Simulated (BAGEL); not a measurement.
# One shape, several levels: triplet SiHBrO

Wanted: a comparison of 3 runs (ROHF/6-31G*, UHF/6-31G*, ROHF/aug-cc-pVDZ) of triplet SiHBrO. 

The results are computed with BAGEL 1.2.2.

4 further runs of the same task are left out: 2 that didn't finish, 2 set aside as unsound or not needed.

## Step 1: The structure to begin with

SiHBrO has 4 atoms, charge 0, and is taken as a triplet. As SMILES of the parent species, `O[Si]Br`. The coordinates come from a PBE0-D4/def2-TZVP relaxation. That shape belongs to the parent species and isn't relaxed for this state.

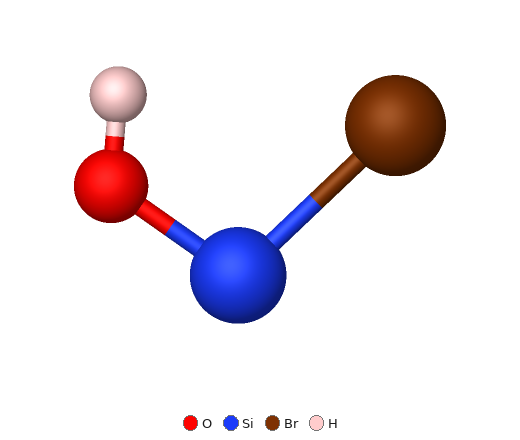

Viewed from a chosen angle; oxygen red, silicon blue, bromine brown, hydrogen pink.

## Step 2: The energy at ROHF/6-31G(d) (density fitting with qzvpp-jkfit, spherical functions) (run 1)

hf.json reads:

```json
{ "bagel" : [

{
  "title" : "molecule",
  "basis" : "6-31gs.json",
  "df_basis" : "qzvpp-jkfit",
  "angstrom" : true,
  "geometry" : [
    { "atom" : "O", "xyz" : [      -0.885200,       0.465100,      -0.454500 ] },
    { "atom" : "Si", "xyz" : [      -0.590500,      -0.799600,       0.539800 ] },
    { "atom" : "Br", "xyz" : [       1.692600,      -0.725200,       0.691600 ] },
    { "atom" : "H", "xyz" : [      -0.161400,       0.999400,      -0.797200 ] }
  ]
},

{
  "title" : "rohf",
  "nopen" : 2
},

{
  "title" : "print",
  "file" : "orbitals.molden",
  "orbitals" : true
}

]}
```

The basis set 6-31G* is read from a file made from the Basis Set Exchange's data (not shown).

Run with:

```sh
$ BAGEL_NUM_THREADS=1 BAGEL hf.json > hf.out
```

The log of the run:

```text
* using 1 threads per process

  ===============================================================
  ===============================================================

  *** Geometry ***

  { "atom" : "O", "xyz" : [     -1.672786,      0.878912,     -0.858881 ] },
  { "atom" : "Si", "xyz" : [     -1.115883,     -1.511025,      1.020074 ] },
  { "atom" : "Br", "xyz" : [      3.198550,     -1.370429,      1.306935 ] },
  { "atom" : "H", "xyz" : [     -0.305002,      1.888592,     -1.506490 ] },

  Number of auxiliary basis functions:      489

  Since a DF basis is specified, we compute 2- and 3-index integrals:
    o Being stored without compression. Storage requirement is 0.017 GB

  Number of basis functions:       66
  Number of electrons      :       58

    * METHOD: MOLECULE                             0.25

  *** Open-shell HF ***

  === Nuclear Repulsion ===
   211.8400141371

      * DIIS with orbital gradients will be used.

  === ROHF iteration (6-31gs.json) ===
      0      -2936.25743829          0.04035647           0.14
      1      -2936.36667054          0.02768600           0.14
      2      -2936.40776460          0.01810334           0.14
[... 13 lines of this table left out ...]
     16      -2936.43754266          0.00000001           0.14
    * SCF iteration converged.

    * S^2 (ROHF) is 2.0000

    * Permanent dipole moment:
           (    0.462576,     0.102809,    -0.036244) a.u.

    * METHOD: ROHF                                 2.62

    * METHOD: PRINT                                0.01

  ===============================================================
```

Wall time 3 s (1 thread of Arm Neoverse V1, shared host); peak memory 0.1 GiB.

## Step 3: The energy at UHF/6-31G(d) (density fitting with qzvpp-jkfit, spherical functions) (run 2)

input.json reads:

```json
{ "bagel": [

{
  "title": "molecule",
  "basis": "6-31gs.json",
  "df_basis": "qzvpp-jkfit",
  "angstrom": true,
  "geometry": [
    { "atom": "O", "xyz": [   -0.885200,    0.465100,   -0.454500 ] },
    { "atom": "Si", "xyz": [   -0.590500,   -0.799600,    0.539800 ] },
    { "atom": "Br", "xyz": [    1.692600,   -0.725200,    0.691600 ] },
    { "atom": "H", "xyz": [   -0.161400,    0.999400,   -0.797200 ] }
  ]
},
{
  "title": "uhf",
  "nopen": 2
},
{
  "title": "print",
  "file": "orbitals.molden",
  "orbitals": true
}

]}
```

The basis set 6-31G* is read from a file made from the Basis Set Exchange's data (not shown).

Run with:

```sh
$ BAGEL_NUM_THREADS=1 BAGEL input.json > input.out
```

The log of the run:

```text
* using 1 threads per process

  ===============================================================
  ===============================================================

  *** Geometry ***

  { "atom" : "O", "xyz" : [     -1.672786,      0.878912,     -0.858881 ] },
  { "atom" : "Si", "xyz" : [     -1.115883,     -1.511025,      1.020074 ] },
  { "atom" : "Br", "xyz" : [      3.198550,     -1.370429,      1.306935 ] },
  { "atom" : "H", "xyz" : [     -0.305002,      1.888592,     -1.506490 ] },

  Number of auxiliary basis functions:      489

  Since a DF basis is specified, we compute 2- and 3-index integrals:
    o Being stored without compression. Storage requirement is 0.017 GB

  Number of basis functions:       66
  Number of electrons      :       58

    * METHOD: MOLECULE                             0.25

  *** Open-shell HF ***

  === Nuclear Repulsion ===
   211.8400141371

      * DIIS with orbital gradients will be used.

  === UHF iteration (6-31gs.json) ===
      0      -2936.25743829          0.04035647           0.14
      1      -2936.37113718          0.02748963           0.14
      2      -2936.41174168          0.01789573           0.14
[... 16 lines of this table left out ...]
     19      -2936.43950856          0.00000000           0.14
    * SCF iteration converged.

    * S^2 (UHF) is 2.0060

    * Permanent dipole moment:
           (    0.440379,     0.091775,    -0.029833) a.u.

    * METHOD: UHF                                  3.03

    * METHOD: PRINT                                0.01

  ===============================================================
```

Run time: 3.6 s. Hardware: 1 thread of Arm Neoverse V1, shared host; peak memory 0.1 GiB.

## Step 4: The energy at ROHF/aug-cc-pVDZ (density fitting with qzvpp-jkfit) (run 3)

input.json: that of step 3 with these lines changed.

```diff
@@ -4,3 +4,3 @@
   "title": "molecule",
-  "basis": "6-31gs.json",
+  "basis": "aug-cc-pvdz.json",
   "df_basis": "qzvpp-jkfit",
@@ -15,3 +15,3 @@
 {
-  "title": "uhf",
+  "title": "rohf",
   "nopen": 2
```

The basis set aug-cc-pVDZ is read from a file made from the Basis Set Exchange's data (not shown).

Run with:

```sh
$ BAGEL_NUM_THREADS=1 BAGEL input.json > input.out
```

The log of the run:

```text
* using 1 threads per process

  ===============================================================
  ===============================================================

  *** Geometry ***

  { "atom" : "O", "xyz" : [     -1.672786,      0.878912,     -0.858881 ] },
  { "atom" : "Si", "xyz" : [     -1.115883,     -1.511025,      1.020074 ] },
  { "atom" : "Br", "xyz" : [      3.198550,     -1.370429,      1.306935 ] },
  { "atom" : "H", "xyz" : [     -0.305002,      1.888592,     -1.506490 ] },

  Number of auxiliary basis functions:      489

  Since a DF basis is specified, we compute 2- and 3-index integrals:
    o Being stored without compression. Storage requirement is 0.035 GB

  Number of basis functions:       95
  Number of electrons      :       58

    * METHOD: MOLECULE                             0.28

  *** Open-shell HF ***

  === Nuclear Repulsion ===
   211.8400141371

      * DIIS with orbital gradients will be used.

  === ROHF iteration (aug-cc-pvdz.json) ===
      0      -2936.51429350          0.03321322           0.22
      1      -2936.65207091          0.02841765           0.22
      2      -2936.71440116          0.01741441           0.22
[... 14 lines of this table left out ...]
     17      -2936.76639327          0.00000000           0.22
    * SCF iteration converged.

    * S^2 (ROHF) is 2.0000

    * Permanent dipole moment:
           (    0.295563,    -0.040946,     0.058440) a.u.

    * METHOD: ROHF                                 4.26

    * METHOD: PRINT                                0.02

  ===============================================================
```

Wall time 4.8 s (1 thread of Arm Neoverse V1, shared host); peak memory 0.14 GiB.

## Step 5: Overview of the runs

| run | level | energy (Eh) | dipole moment (D) | ⟨S²⟩ | wall time |
| --- | --- | --- | --- | --- | --- |
| 1 | ROHF/6-31G* (density fitting with qzvpp-jkfit, spherical functions) | -2936.437543 | 1.21 | 2.000 | 3 s |
| 2 | UHF/6-31G* (density fitting with qzvpp-jkfit, spherical functions) | -2936.439509 | 1.15 | 2.006 | 3.6 s |
| 3 | ROHF/aug-cc-pVDZ (density fitting with qzvpp-jkfit) | -2936.766393 | 0.77 | 2.000 | 4.8 s |

## Step 6: Outcome

```
            quantity           value
 run 3: total energy  -2936.76639 Eh
run 3: dipole moment          0.77 D
         run 3: ⟨S²⟩           2.000
```

**Reading.** The dipole moment (its size) runs from 0.77 D (ROHF/aug-cc-pVDZ) to 1.21 D (ROHF/6-31G*). All runs together took 11 s, the longest 4.8 s.
